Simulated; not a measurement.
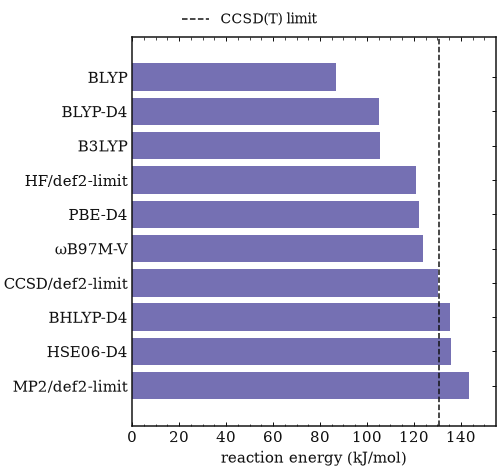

Electronic reaction energy of CH₄F₂SSi (FC[SiH](F)S) → CH₃F (CF) + SiHSF (F[Si]S) [singlet] (SMILES in brackets) at several levels (functionals in def2-TZVPP unless a basis is named), isolated molecules at PBE0-D4 triple-zeta geometries, minima by their frequencies, no zero-point or thermal terms. The line is frozen-core CCSD(T) at the basis limit (MP2 extrapolated from triple and quadruple zeta, plus CCSD(T) less MP2 in a smaller set). No dispersion term is added to BLYP and B3LYP. The limit lies 4.7 kJ/mol from CCSD(T)/def2-TZVPP, so the line itself is uncertain by a part of that.

### What range do the values span, the line included?

From 86.9 kJ/mol (BLYP) to 143.3 kJ/mol (MP2/def2-limit).

### What do zero-point energy and temperature add?

Zero-point change −1.0 kJ/mol; at 298.15 K and 1 bar the CCSD(T) limit plus thermal terms gives an enthalpy of reaction of 132.3 and a free energy of 86.0 kJ/mol (harmonic PBE0-D4 modes, ideal gas).

Caveats: one conformer of each flexible molecule.
